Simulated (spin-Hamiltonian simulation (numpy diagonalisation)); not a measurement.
# Energy levels of V²⁺ in a magnetic field

Levels of a spin Hamiltonian for V²⁺ with the field along x. Spin S = 3/2; g = 1.9790; D = 696 MHz.

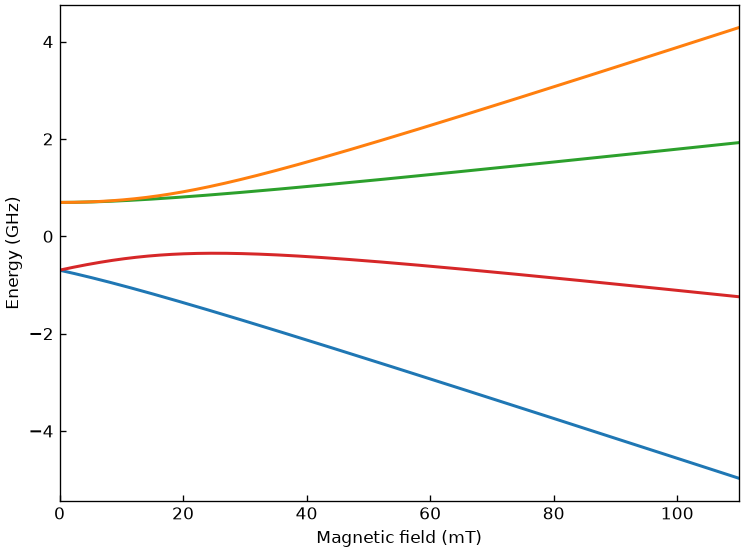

The diagram has 4 levels: 2S + 1 = 4 for the electron spin; the nucleus is left out. At zero field they fall into two groups, 1390 MHz apart. The splitting is the zero-field splitting of the electron spin. Levels 2 and 3, counted from below, come closest at 16.9 mT, where 1160 MHz still part them.

Unless a measurement is named, the values are calculated.
